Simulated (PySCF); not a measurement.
# N2H4 (hydrazine): levels of theory compared

Aim: a comparison of 6 runs (HF/STO-3G, HF/3-21G, B2PLYP/cc-pVTZ, CAM-B3LYP/cc-pVTZ, wB97M-V/cc-pVTZ, wB97X/cc-pVTZ) of N2H4 (hydrazine). Input form: a Python script.

The results are computed with PySCF 2.14.0.

1 further run of the same task is left out (set aside as unsound or not needed).

**1. The system as given**

The species is N2H4 (6 atoms), meant as a singlet with charge 0. SMILES: `NN`. The N1–H4 distance was set to 1.314 Å, away from the relaxed value.

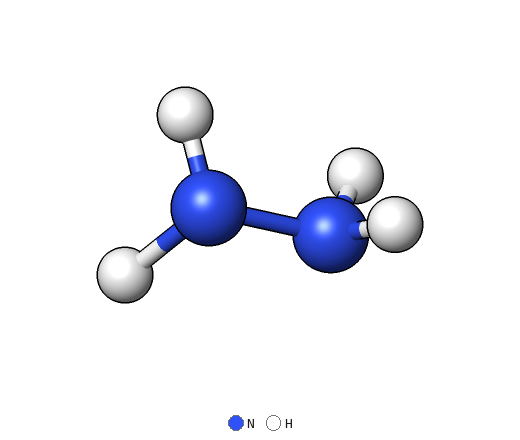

Viewed from a chosen angle; nitrogen blue, hydrogen white.

**2. The energy at HF/STO-3G (run 1)**

Input file calc.py:

```python
from pyscf import gto

mol = gto.M(
    atom='''
N       -0.307240      -0.506550       0.351480
N        0.275160       0.778950       0.245480
H       -1.248340      -0.542450      -0.024920
H        0.438700      -1.352200      -0.322700
H       -0.068240       1.299850      -0.554120
H        0.049360       1.298050       1.082680
''',
    verbose=3,
    max_memory=1860,
    basis='sto-3g',
)

mf = mol.RHF()
mf.conv_tol = 1e-10
mf.kernel()
if not mf.converged:
    mf = mf.newton().run(mf.mo_coeff, mf.mo_occ)

energy = mf.e_tot
print('E = %.10f Eh' % energy)
```

Started as:

```sh
$ OMP_NUM_THREADS=1 python calc.py
```

The program printed:

```text
converged SCF energy = -109.692110512813
E = -109.6921105128 Eh
```

Wall time 0.95 s (1 thread of Intel Xeon Platinum 8259CL at 2.50GHz (Skylake/Cascade Lake), shared host); peak memory 0.12 GiB.

**3. A single-point energy at HF/3-21G (run 2)**

Input file calc.py:

```python
from pyscf import gto, scf

molecule = gto.Mole()
molecule.atom = '''
N     -0.580599    -0.957241     0.664201
N      0.519977     1.472002     0.463890
H     -2.359021    -1.025082    -0.047092
H      0.829023    -2.555288    -0.609815
H     -0.128955     2.456361    -1.047135
H      0.093277     2.452959     2.045969
'''
molecule.charge = 0
molecule.basis = '3-21g'
molecule.unit = 'bohr'
molecule.spin = 0
molecule.max_memory = 1860
molecule.verbose = 3
molecule.build()

mf = scf.RHF(molecule)
mf.conv_tol = 1e-10
mf.kernel()
if not mf.converged:
    mf = mf.newton().run(mf.mo_coeff, mf.mo_occ)

e_tot = mf.e_tot
print('Final energy', e_tot)
```

Started as:

```sh
$ OMP_NUM_THREADS=1 python calc.py
```

The program printed:

```text
converged SCF energy = -110.502189083412
Final energy -110.50218908341247
```

It took 0.88 s on 1 thread of Intel Xeon Platinum 8259CL at 2.50GHz (Skylake/Cascade Lake), shared host; peak memory 0.1 GiB.

Run 3 isn't shown in full; the table further down has it.

**4. The energy at CAM-B3LYP/cc-pVTZ (run 4)**

Input file input.py:

```python
from pyscf import gto, dft

mol = gto.M(
    atom='''
N     -0.307240    -0.506550     0.351480
N      0.275160     0.778950     0.245480
H     -1.248340    -0.542450    -0.024920
H      0.438700    -1.352200    -0.322700
H     -0.068240     1.299850    -0.554120
H      0.049360     1.298050     1.082680
''',
    spin=0,
    verbose=3,
    basis='cc-pvtz',
    max_memory=1860,
)

calc0 = dft.RKS(mol, xc='cam-b3lyp')
calc0.conv_tol = 1e-10
calc0.grids.level = 5
calc0.kernel()
if not calc0.converged:
    calc0 = calc0.newton().run(calc0.mo_coeff, calc0.mo_occ)

e_tot = calc0.e_tot
print('E(%s) = %.9f' % ('CAM-B3LYP', e_tot))
```

Started as:

```sh
$ OMP_NUM_THREADS=1 python input.py
```

The program printed:

```text
converged SCF energy = -111.82033040983
E(CAM-B3LYP) = -111.820330410
```

Run time: 27 s. Hardware: 1 thread of Intel Xeon Platinum 8259CL at 2.50GHz (Skylake/Cascade Lake), shared host; peak memory 0.61 GiB.

Run 5 isn't shown in full; the table further down has it.

**5. A single-point energy at wB97X/cc-pVTZ (run 6)**

Input file job.py:

```python
from pyscf import gto, dft

system = gto.Mole()
system.atom = '''
N     -0.580599    -0.957241     0.664201
N      0.519977     1.472002     0.463890
H     -2.359021    -1.025082    -0.047092
H      0.829023    -2.555288    -0.609815
H     -0.128955     2.456361    -1.047135
H      0.093277     2.452959     2.045969
'''
system.unit = 'bohr'
system.max_memory = 1860
system.verbose = 3
system.charge = 0
system.basis = 'cc-pvtz'
system.spin = 0
system.build()

mf = dft.RKS(system, xc='wb97x')
mf.conv_tol = 1e-10
mf.grids.level = 5
mf.kernel()
if not mf.converged:
    mf = mf.newton().run(mf.mo_coeff, mf.mo_occ)

e_tot = mf.e_tot
print('Final energy', e_tot)
```

Started as:

```sh
$ OMP_NUM_THREADS=1 python job.py
```

The program printed:

```text
converged SCF energy = -111.837990877751
Final energy -111.83799087775134
```

It took 29 s on 1 thread of Intel Xeon Platinum 8259CL at 2.50GHz (Skylake/Cascade Lake), shared host; peak memory 0.61 GiB.

**6. All runs side by side**

```csv
run,level,frozen core orbitals,integration grid,energy (Eh),dipole moment (D),HOMO energy (eV),LUMO energy (eV),wall time
1,HF/STO-3G,–,–,-109.692111,2.13,-8.79,11.49,0.95 s
2,HF/3-21G,–,–,-110.502189,2.55,-10.36,5.87,0.88 s
3,B2PLYP/cc-pVTZ,2,5,-111.779158,1.94,-8.37,1.59,17 s
4,CAM-B3LYP/cc-pVTZ,–,5,-111.820330,1.93,-8.43,1.41,27 s
5,wB97M-V/cc-pVTZ,–,5,-111.817584,1.90,-9.36,2.25,71 s
6,wB97X/cc-pVTZ,–,5,-111.837991,1.94,-9.47,2.69,29 s
```

**7. Outcome**

```
            quantity          value
 run 6: total energy  -111.83799 Eh
run 6: dipole moment         1.94 D
  run 6: HOMO energy       -9.47 eV
  run 6: LUMO energy        2.69 eV
run 6: HOMO–LUMO gap       12.16 eV
```

What this shows: The dipole moment (its size) runs from 1.90 D (wB97M-V/cc-pVTZ) to 2.55 D (HF/3-21G). The two ends differ in method and basis. The HOMO–LUMO gap runs from 9.84 eV (CAM-B3LYP/cc-pVTZ) to 20.28 eV (HF/STO-3G). Totals of different functionals can't be ranked against each other. In run 1 the basis is minimal, so the values are rough. All runs together took 2.4 min, the longest 71 s.
